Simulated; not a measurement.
A series of calculations on GeH3O2Cl3

### Relaxation

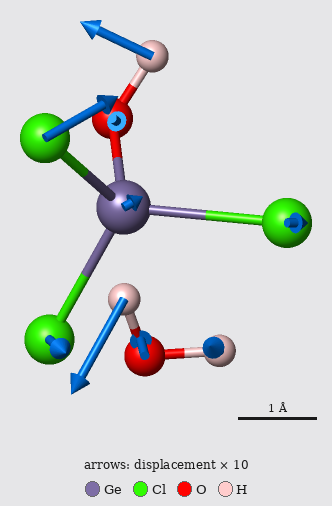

A relaxation of GeH₃O₂Cl₃. The starting structure is drawn; blue arrows show the displacements, magnified 10 times. The two geometries are superimposed by the best rigid fit.

Style: ball-and-stick. Shown from a free direction.

The run was meant to prepare an end point of a later path (reaction) calculation, from a guessed geometry; whether the relaxed structure still is that end point isn't judged here.

Method: RKS PBE0/def2-SVP. Set-up: no spin polarisation; force threshold 0.03 eV/Å; at most 50 steps.

What did the optimiser do to the structure, and how much energy did it gain?

Answer. The energy falls by 3.73 kJ/mol in 4 accepted moves (5 points after the start). The largest force component goes from 0.82 to 0.015 eV/Å. The line search rejected the trial step at point 1 of the run, counted from 0. The largest move after the best rigid fit is that of an H atom, 0.15 Å. Largest moves by element: H 0.15 Å, Cl 0.12 Å, O 0.07 Å, Ge 0.03 Å. Some distances before and after: Cl–Ge 2.197 → 2.151 Å, H–O 0.984 → 0.964 Å.

Limits of the set-up: the start holds two separate molecules, 2.6 Å apart at their closest, whose relative position is a soft coordinate and is computed without a dispersion correction.

### Relaxation

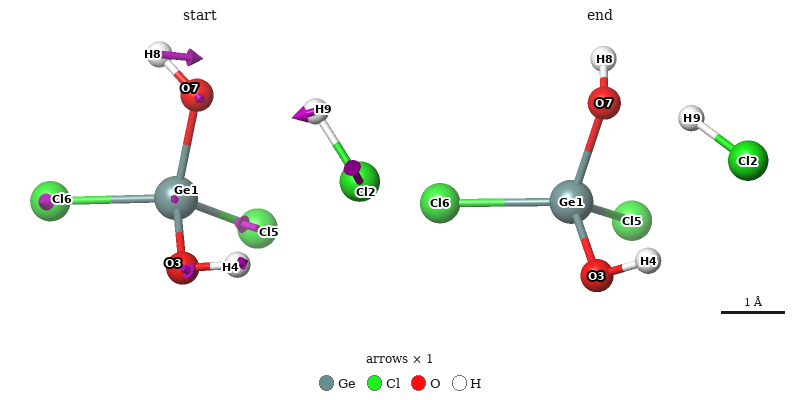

The structure of GeH₃O₂Cl₃ before (left) and after (right) a relaxation, at one scale. The purple arrows give the displacements, at their true length.

Style: ball-and-stick. Shown at a tilt.

The run was meant to prepare an end point of a later path (reaction) calculation, from a guessed geometry; whether the relaxed structure still is that end point isn't judged here.

Computed with RKS PBE0/def2-SVP. (no spin polarisation; force threshold 0.03 eV/Å; at most 50 steps)

What changed between the two?

H8 moves most after the best rigid fit: 0.76 Å. Largest moves by element: H 0.76 Å, Cl 0.70 Å, O 0.32 Å, Ge 0.11 Å. Some distances before and after: Ge1–Cl2 3.429 → 3.763 Å, Cl2–H9 1.333 → 1.313 Å, Ge1–Cl6 2.134 → 2.122 Å, Ge1–O7 1.769 → 1.780 Å. Bond angles that change, for instance: O3–Ge1–O7 110.4° → 106.9°, Cl6–Ge1–O7 107.7° → 110.6°, Cl5–Ge1–O7 109.6° → 107.5°. Among other motions, groups turn about Ge1–O7 by about 55°, Ge1–O3 by about 20°. The energy falls by 0.140 eV in 11 accepted moves (13 points after the start). Largest force component: 0.89 eV/Å at the start, 0.026 eV/Å at the end. The line search rejected the trial steps at points 2, 7 of the run, counted from 0.

Limits of the set-up: the start holds two separate molecules, 2.2 Å apart at their closest, whose relative position is a soft coordinate and is computed without a dispersion correction.

### Path

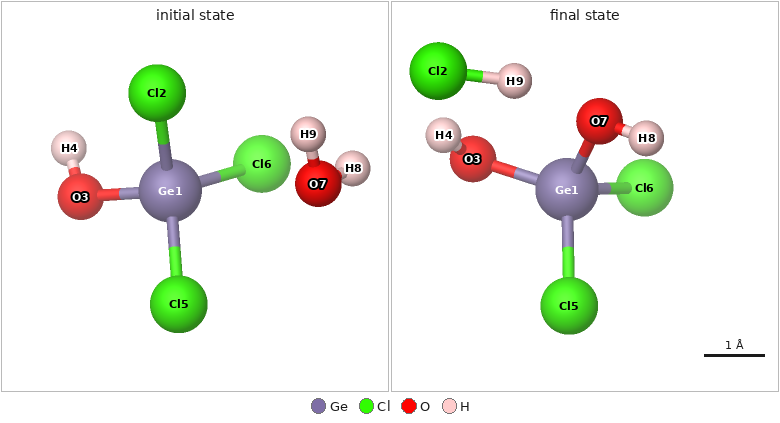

The two relaxed end points of a path for GeH$_{3}$O$_{2}$Cl$_{3}$, made up at the start of GeHOCl3 and H₂O. A ball-and-stick model, seen at a tilt.

The calculation used RKS PBE0/def2-SVP.

Run with 5 movable images; climbing image; force threshold 0.05 eV/Å; iteration limit 60.

Start:
```xyz
9

Ge    0.1936    0.0122   -0.1056
Cl    0.3764   -0.1196    2.0331
O     1.8258   -0.0177   -0.7486
H     2.3092   -0.8160   -0.5030
Cl   -0.5687    1.8437   -0.8321
Cl   -0.7898   -1.7459   -0.8616
O    -2.5251    0.1016    0.9365
H    -2.8224   -0.7426    0.5773
H    -2.3150   -0.0974    1.8566
```

End:
```xyz
9

Ge   -0.5049   -0.2375   -0.7341
Cl    0.3684    0.1740    2.9027
O     1.1145   -0.5413   -0.1940
H     1.2349   -0.2850    0.7379
Cl   -0.8299    1.7599   -1.4172
Cl   -0.9747   -1.5814   -2.3081
O    -1.5763   -0.5067    0.6618
H    -2.4806   -0.1939    0.5309
H    -0.6675   -0.1699    2.1728
```

### What barrier does the band find between them, and by what path?

The highest point, image 3, lies 0.62 eV above the start and 0.55 eV above the end; the end is at +0.06 eV relative to the start. Breaking: Ge1–Cl2 (2.15 → 2.76 at the top → 3.76 Å), O7–H9 (0.96 → 1.09 at the top → 1.80 Å). Forming: Cl2–H9 (2.70 → 1.70 at the top → 1.31 Å), Ge1–O7 (2.91 → 1.92 at the top → 1.78 Å). The band is converged. At the top, the vibrational analysis gives one imaginary mode (212i cm⁻¹), as a transition state must have.

Energies of the converged images:

```csv
image,path (Å),E (eV)
0,0.00,0.000
1,1.18,0.107
2,2.35,0.330
3,3.53,0.615
4,4.41,0.129
5,5.29,0.084
6,6.18,0.061
```

The geometry at the top of the path:

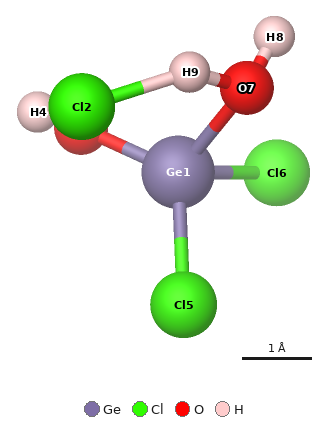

Limits of the set-up: the start holds two separate molecules, 2.7 Å apart at their closest, whose relative position is a soft coordinate and is computed without a dispersion correction.

Wall times: PBE0/def2-SVP relaxation (2 runs, 9 atoms), 20 to 42 s each; PBE0/def2-SVP vibrational analysis, 98 s; PBE0/def2-SVP path search (9 atoms), 7.2 min. They ran on 4 threads of Arm Neoverse V1. Launch command: `dft run input.yaml --threads 4 --pin off --max-ram 5120MiB --backend cpu --events-out ev --progress --plain --runs-dir out`. The times give a sense of scale, and aren't a controlled comparison. The hosts were shared, so the times are rough. The program was a development build.
